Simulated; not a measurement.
# Calculations on BSiH5OF2

### Relaxation

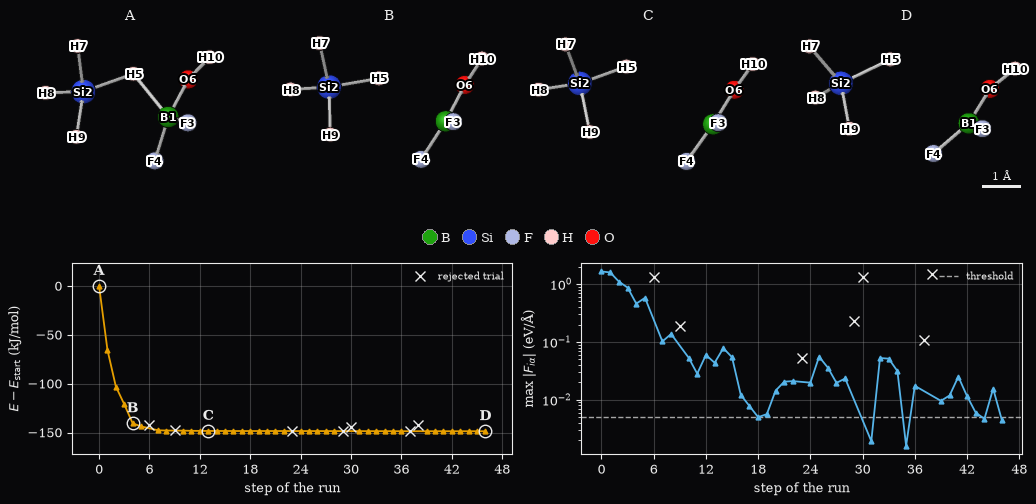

Frames of a relaxation of BSiH₅OF₂ (started from a transition state, displaced along its imaginary mode), marked on the history of the run. Style: ball-and-stick. Shown at a tilt.

These are results of an electronic-structure code, RKS PBE0-D4/def2-TZVP, not measurements. (force threshold 0.005 eV/Å; at most 200 steps)

What happens along the run?

Answer. The atom that moves furthest after the best rigid fit is H7 (1.20 Å). By element the largest moves are H 1.20 Å, O 0.74 Å, B 0.69 Å, Si 0.59 Å, F 0.54 Å. Among the contacts that change: B1–H5 1.479 → 2.787 Å, B1–Si2 2.435 → 3.708 Å, Si2–H5 1.615 → 1.488 Å, B1–O6 1.389 → 1.345 Å. Bond angles that change, for instance: H5–Si2–H9 128.5° → 109.3°, H5–Si2–H7 97.0° → 108.6°, H5–Si2–H8 101.7° → 109.3°. The energy falls by 148.7 kJ/mol in 39 accepted moves (46 points after the start). Largest force component: 1.7 eV/Å at the start, 0.0045 eV/Å at the end. The line search rejected the trial steps at points 6, 9, 23, 29, 30, 37, 38 of the run, counted from 0. The forces were under the threshold at step 31 (counted from 0), but the run went on from there. From step 0 to 4: B1 moves most (0.52 Å), energy −140.6 kJ/mol. From step 4 to 13: H5 moves most (0.44 Å), energy −7.77 kJ/mol. From step 13 to 46: H8 moves most (0.57 Å), energy −0.28 kJ/mol.

### Relaxation

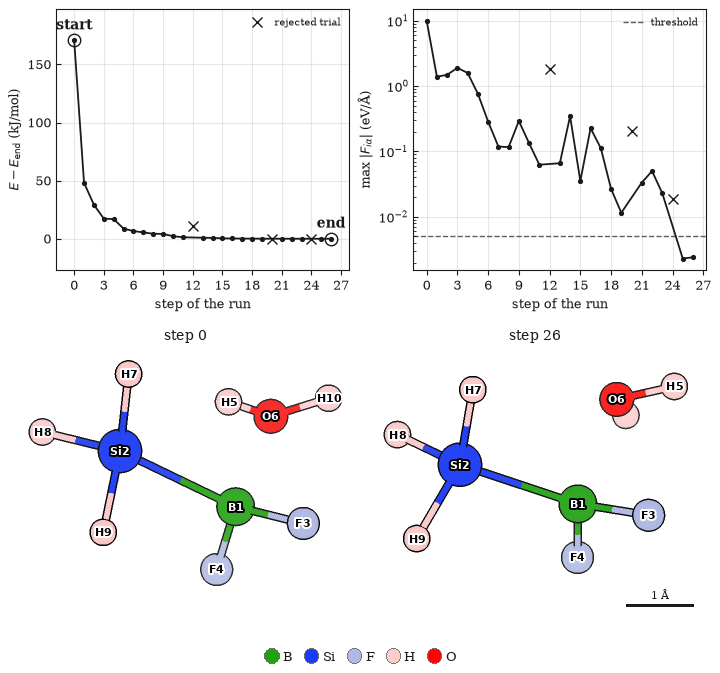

First and last geometry of a relaxation of BSiH5OF2 (started from a transition state, displaced along its imaginary mode), with the history of the run. A ball-and-stick model, seen at a tilt.

Method: RKS PBE0-D4/def2-TZVP. Settings: force threshold 0.005 eV/Å; at most 200 steps.

### Read the history and describe the run.

It converged. The energy falls by 170.6 kJ/mol in 23 accepted moves (26 points after the start). Largest force component: 10 eV/Å at the start, 0.0024 eV/Å at the end. The line search rejected the trial steps at points 12, 20, 24 of the run, counted from 0. H5 moves most after the best rigid fit: 1.49 Å. By element the largest moves are H 1.49 Å, O 0.35 Å, Si 0.27 Å, F 0.26 Å, B 0.25 Å. Near-neighbour distances that change, for instance: B1–H5 1.640 → 2.342 Å, B1–O6 1.706 → 1.888 Å, H5–O6 0.814 → 0.965 Å, B1–Si2 2.143 → 2.039 Å. Among the angles between lasting bonds that change: B1–Si2–H9 92.3° → 111.2°, B1–Si2–H7 120.1° → 111.0°, H5–O6–H10 113.8° → 107.1°.

### Reaction

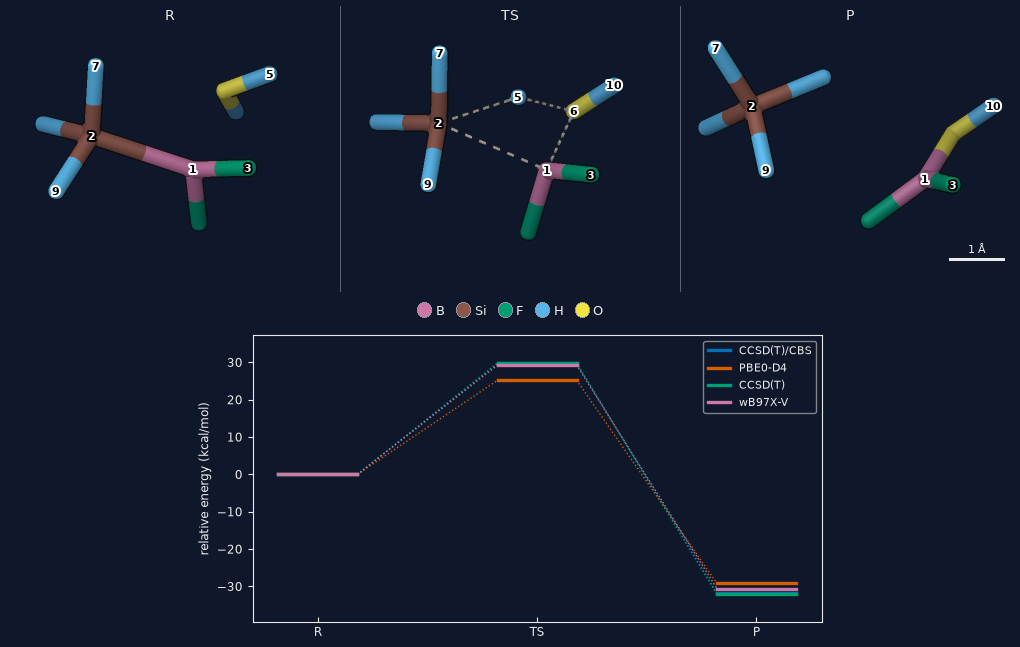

A reaction step of BSiH5OF2, with its energy diagram. The picture is a stick view, seen at a tilt. Dashed sticks mark bonds that form or break.

Stationary points at PBE0-D4/def2-TZVP, single-point energies with CCSD(T)/CBS, PBE0-D4, CCSD(T), wB97X-V (def2-TZVPP where no basis is named). The energies are electronic, without zero-point or thermal terms, and both ends are the minima reached downhill from the saddle, with any fragments still in contact. CCSD(T)/CBS stands for a frozen-core estimate: MP2 correlation extrapolated from def2-TZVPP and def2-QZVPP, CCSD(T) minus MP2 from the smaller set.

Q: Describe the step and its energetics.

A: Counted by bonded pieces, R holds H₂O + SiBH₃F₂ and P holds BHOF₂ + SiH₄. From R over the saddle to P, bonds form: B–O (1.89 → 1.55 → 1.34 Å), H–Si (3.67 → 1.93 → 1.49 Å). Bonds break: B–Si (2.04 → 2.29 → 3.71 Å), H–O (0.97 → 1.20 → 3.17 Å). The saddle has one imaginary mode, 1347i cm⁻¹. With CCSD(T)/CBS the barrier is 29.8 kcal/mol from R and 61.5 kcal/mol from P, and P lies 31.7 kcal/mol below R.

```tsv
level	barrier from R (kcal/mol)	barrier from P (kcal/mol)	P less R (kcal/mol)
CCSD(T)/CBS	29.8	61.5	−31.7
PBE0-D4	25.3	54.4	−29.2
CCSD(T)	29.8	61.9	−32.1
wB97X-V	29.3	59.9	−30.5
```

Against CCSD(T)/CBS, CCSD(T) comes closest on the barrier from R (+0.0 kcal/mol) and PBE0-D4 misses most (−4.6 kcal/mol).

Wall time of the runs with 10 atoms in the input, where recorded: PBE0-D4/def2-TZVPP (3 runs), 2.2 to 2.5 s each; wB97X-V/def2-TZVPP (3 runs), 6 to 6.5 s each; PBE0-D4/def2-TZVP (2 runs), 69 s to 1.9 min each; PBE0-D4/def2-TZVP vibrational analysis (3 runs), 95 s to 1.8 min each; CCSD(T)/def2-TZVPP (3 runs), 2.2 min each. They ran on 4 threads of Arm Neoverse V2. Launch command: `dft run in.yaml --threads 4 --pin off --events-out ev --progress --plain --max-ram 9574MiB`. The times give a sense of scale, and aren't a controlled comparison. The hosts were shared, and the program was a development build.
